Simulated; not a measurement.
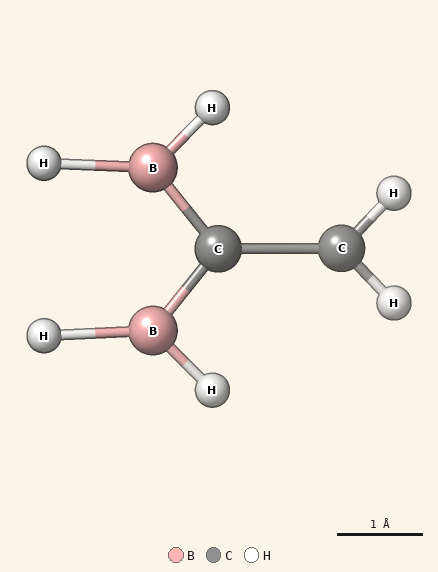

This is the input geometry for a relaxation of C2H6B2. Style: ball-and-stick. Shown face on.



Level of theory: RKS PBE-D4/def2-SVP.

Input
```yaml
crystal:
  periodic: [false, false, false]
  atoms:
    - {symbol: B, position_ang: [-0.941174, 0.247810, -0.741867]}
    - {symbol: C, position_ang: [0.009967, 0.012181, 0.010710]}
    - {symbol: B, position_ang: [0.233577, -1.182858, -0.209807]}
    - {symbol: C, position_ang: [0.693924, 0.916408, 0.931738]}
    - {symbol: H, position_ang: [-1.585201, -0.510733, -1.563715]}
    - {symbol: H, position_ang: [-1.038094, 1.211052, -0.498992]}
    - {symbol: H, position_ang: [1.000838, -1.270066, 0.422500]}
    - {symbol: H, position_ang: [-0.342987, -2.025848, -0.998824]}
    - {symbol: H, position_ang: [1.380709, 0.818971, 1.503120]}
    - {symbol: H, position_ang: [0.588438, 1.783082, 1.145137]}
basis:
  gaussian: {orbitals: def2-SVP}
hamiltonian: {xc: pbe, dispersion: d4}
relax: {f_tol: 0.03, max_steps: 250}
```

Run as
```bash
dft run in.yaml --threads 2 --pin off --events-out ev --progress --plain --max-ram 4352MiB
```

Question: What does the optimiser find from here?

Answer: Over 8 geometry steps the energy falls by 1138.5 kJ/mol. Largest force component: 16 eV/Å at the start, 0.0051 eV/Å at the end. The largest moves after the best rigid fit, 0.74 Å, are those of H6 and H7. Largest moves by element: H 0.74 Å, B 0.42 Å, C 0.09 Å. Among the contacts that change: B1–B3 1.926 → 2.761 Å, B1–C2 1.236 → 1.560 Å, B1–H6 0.998 → 1.221 Å, C4–H10 0.899 → 1.107 Å. Bond angles that change, for instance: H9–C4–H10 92.5° → 116.1°, C2–B1–H6 96.3° → 119.7°, B1–C2–B3 102.4° → 124.5°. The run took 14 s on 2 threads of Arm Neoverse V1 (shared host).

Step by step:

```csv
step,"E − E(0), kJ/mol","largest force component, eV/Å"
0,0.00,16.0455
1,-740.72,6.2142
2,-980.96,1.8840
3,-1090.40,1.1265
4,-1128.92,0.9943
5,-1136.77,0.3266
6,-1137.54,0.4216
7,-1138.24,0.1774
8,-1138.46,0.0051
```

The structure at the end:

```xyz
10

B    -1.1715    0.5882   -0.8301
C     0.0084    0.0117    0.0122
B     0.5067   -1.4649   -0.0601
C     0.6527    0.8613    0.8751
H    -1.7644   -0.0983   -1.6420
H    -1.5091    1.7524   -0.6815
H     1.4658   -1.8140    0.6105
H    -0.0440   -2.2846   -0.7717
H     1.5060    0.5286    1.4968
H     0.3495    1.9196    0.9908
```

The end point in the same view:

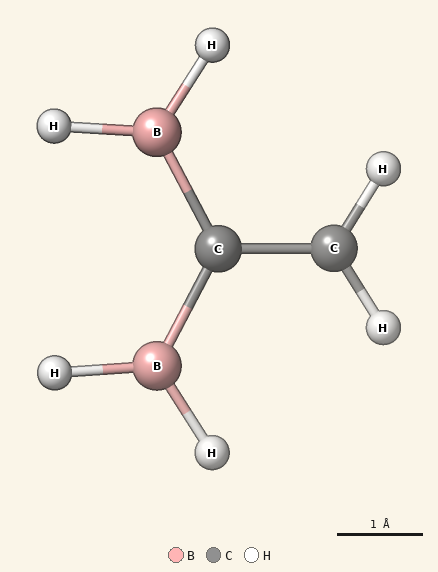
